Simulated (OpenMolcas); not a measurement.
# NH+ (SMILES [NH+]): a chain of runs

Wanted: the energy (UHF/6-31G**), then a single-point energy (CASSCF(3,3)/6-31G**) of NH+. 

The calculation is run with OpenMolcas 26.06.

### 1 The system as given

NH+ has 2 atoms, charge +1, and is taken as a doublet. As SMILES, `[NH+]`. The N1–H2 distance was set to 2.732 Å, away from the relaxed value.

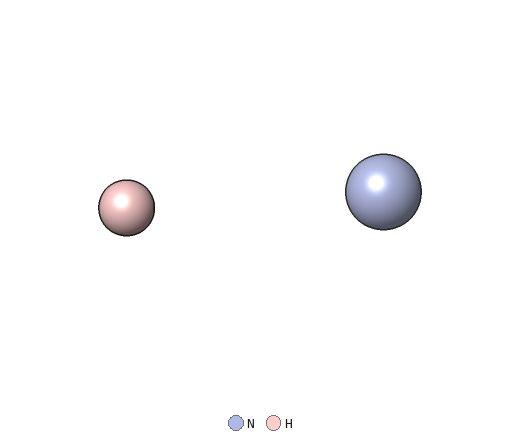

Viewed from a chosen angle; nitrogen light blue, hydrogen pink.

### 2 The energy at UHF/6-31G(d,p) (spherical functions) (run 1)

step1.inp reads:

```
>>> EXPORT MOLCAS_PRINT=2
&GATEWAY
BASLIB=$CurrDir
COORD
2
angstrom
N        0.000000       0.000000      -1.638950
H        0.000000       0.000000       1.092650
BASIS=6-31Gss
GROUP=NoSym
&SEWARD
&SCF
UHF
CHARGE=1
SPIN=2
SCRAMBLE=0.25
PRORBITALS=1 1
```

The basis set 6-31G** is read from a file made from the Basis Set Exchange's data (not shown).

Run with:

```bash
$ export MOLCAS_MEM=1860
$ pymolcas step1.inp > step1.log
```

Output:

```text
--- Start Module: gateway ---
[...]
--- Stop Module: gateway /rc=_RC_ALL_IS_WELL_ ---
--- Start Module: seward ---
[...]
      Basis functions           19
--- Stop Module: seward /rc=_RC_ALL_IS_WELL_ ---
--- Start Module: scf ---
[...]
       Convergence after 101 Iterations
[...]
::    Total SCF energy                                -54.3762946623
[...]
      Total spin, S                                     0.9170928105
[...]
      Total electronic charge=    7.000000
      Total            charge=    1.000000
[...]
      Dipole Moment (debye):
      Origin of the operator (angstrom)=    0.0000    0.0000   -1.4556
                   X=  9.3750E-06               Y=  9.0642E-06               Z=  3.6803E-01           Total=  3.6803E-01
      Center of Charge (angstrom)
[...]
--- Stop Module: scf /rc=_RC_ALL_IS_WELL_ ---
[...]
```

Wall time 3.6 s (1 thread of Arm Neoverse V1, shared host); peak memory 0.37 GiB.

### 3 The energy at CASSCF(3,3)/6-31G(d,p) (spherical functions) (run 2)

step2.input reads:

```
* HN CASSCF
>>> EXPORT MOLCAS_PRINT=2
&GATEWAY
BasLib=$CurrDir
Coord
2
angstrom
N        0.000000       0.000000      -1.638950
H        0.000000       0.000000       1.092650
Basis=6-31Gss
Group=NoSym
&SEWARD
&RASSCF
FileOrb=$CurrDir/step1.UnaOrb
Spin=2
Nactel=3 0 0
Inactive=2
Ras2=3
OrbListing=Nothing
```

The basis set 6-31G** is read from a file made from the Basis Set Exchange's data (not shown).

Run with:

```bash
$ export MOLCAS_MEM=1860
$ pymolcas step2.input > step2.log
```

Output:

```text
--- Start Module: gateway ---

                                              &GATEWAY

                       available to each process: 1.9 GB of memory, 1 thread

 Basis Set     1 Label: N.6-31GSS
 Basis set is read from library:.
 basistype.tbl is not found

 Basis Set     2 Label: H.6-31GSS
 Basis set is read from library:.
 basistype.tbl is not found

++    Symmetry information:
      ---------------------

                    Character Table for C1

                             E
                    a        1  x, y, xy, Rz, z, xz, Ry, yz, Rx, I
--

++    Basis set information:
      ----------------------

      Basis set label: N.6-31GSS.........

      Electronic valence basis set:
      ------------------
      Associated Effective Charge   7.000000 au
      Associated Actual Charge      7.000000 au
      Nuclear Model: Point charge

      Shell  nPrim  nBasis  Cartesian Spherical Contaminant
         s      10       3        X
         p       4       2        X
         d       1       1                 X

      Basis set label: H.6-31GSS.........

      Electronic valence basis set:
      ------------------
      Associated Effective Charge   1.000000 au
      Associated Actual Charge      1.000000 au
      Nuclear Model: Point charge

      Shell  nPrim  nBasis  Cartesian Spherical Contaminant
         s       4       2        X
         p       1       1        X
--

++    Molecular structure info:
      -------------------------

                    ************************************************
                    **** Cartesian Coordinates / bohr, angstrom ****
                    ************************************************

[... 54 lines left out ...]
      Nuclear repulsion energy =    1.35606988
[... 59 lines left out ...]
      Title:UHF natural orbitals
[... 7 lines left out ...]
                                         RASSCF iterations: Energy and convergence statistics
[... 11 lines left out ...]
 ###    WARNING: Large orbital rotation.                                     ###
[... 1 line left out ...]
      Molecular orbital   7 of symmetry 1 MO space 3  weight is    0.413916
[... 5 lines left out ...]
      No convergence after200 iterations
[... 7 lines left out ...]
      Note: transformation to natural orbitals
[... 2 lines left out ...]
      printout of CI-coefficients larger than  0.05 for root  1
      energy=     -54.369436
      conf/sym  111     Coeff  Weight
[... 5 lines left out ...]
      Natural orbitals and occupation numbers for root  1
[... 3 lines left out ...]
      *                                                    Final results                                                     *
[... 2 lines left out ...]
++    Final optimization conditions:
[... 3 lines left out ...]
      RASSCF energy for state  1                    -54.36943592
[... 9 lines left out ...]
      Final state energy(ies):
      ------------------------

::    RASSCF root number  1 Total energy:    -54.36943592
      Von Neumann Entropy (Root   1) =  1.42481

      Mulliken population analysis for root number:  1
      -----------------------------------------------

++    Molecular charges:
      ------------------

      Mulliken charges per centre
      ---------------------------

                N1      H2
      Total    6.0667  0.9333

      N-E      0.9333  0.0667

      Total electronic charge=    7.000000

      Total            charge=    1.000000
--

      Expectation values of various properties for root number:  1
      -----------------------------------------------------------

++    Molecular properties:
      ---------------------

      Charge (e):
                      =    1.0000
      Dipole Moment (debye):
      Origin of the operator (angstrom)=    0.0000    0.0000   -1.4556
                   X= -5.6847E-03               Y= -4.2549E-03               Z=  3.5537E-02           Total=  3.6239E-02
      Center of Charge (angstrom)
                     X=   -0.00118353               Y=   -0.00088585               Z=   -1.44815309
      Quadrupole Moment (debye*angstrom):
      Origin of the operator (angstrom)=    0.0000    0.0000   -1.4556
                  XX= -4.5736E+00              XY=  5.1106E-01              XZ= -1.1066E-01              YY= -4.8749E+00
                  YZ= -8.2750E-02              ZZ= -2.6840E+00
      In traceless form (debye*angstrom)
                  XX= -7.9416E-01              XY=  7.6659E-01              XZ= -1.6599E-01              YY= -1.2461E+00
                  YZ= -1.2413E-01              ZZ=  2.0403E+00
--

      Mulliken spin population analysis for root number:  1
      ---------------------------------------------------

++    Molecular charges:
      ------------------

      Mulliken spin population per centre
      ---------------------------

                N1      H2
      Total    1.3068 -0.3068

      Total electronic spin=    1.000000
--

      Average orbitals are written to the RASORB file
      Natural orbitals for root   1 are written to the RASORB.1 file
      Spin density orbitals for root   1 are written to the SPDORB.1 file

--- Stop Module: rasscf /rc=_RC_NOT_CONVERGED_ ---
--- Module rasscf spent 6 seconds ---

.#######################.
.# Convergence problem #.
.#######################.

    Timing: Wall=7.23 User=5.94 System=1.25
```

Run time: 7.5 s. Hardware: 1 thread of Arm Neoverse V1, shared host; peak memory 0.37 GiB.

The run stopped without converging.

### 4 Outcome

| quantity | value |
| --- | --- |
| run 1, UHF/6-31G**: total energy | -54.37629 Eh |
| run 1, UHF/6-31G**: HOMO energy (highest over α and β) | -19.17 eV |
| run 1, UHF/6-31G**: LUMO energy (lowest over α and β) | -11.78 eV |
| run 1, UHF/6-31G**: ⟨S²⟩ | 1.758 |
| run 2, CASSCF(3,3)/6-31G** | no result (not converged) |

In words: ⟨S²⟩ (run 1, UHF/6-31G**) is 1.76 where a pure doublet has 0.75: the reference is spin-contaminated. 1 of the 2 runs did not end normally.
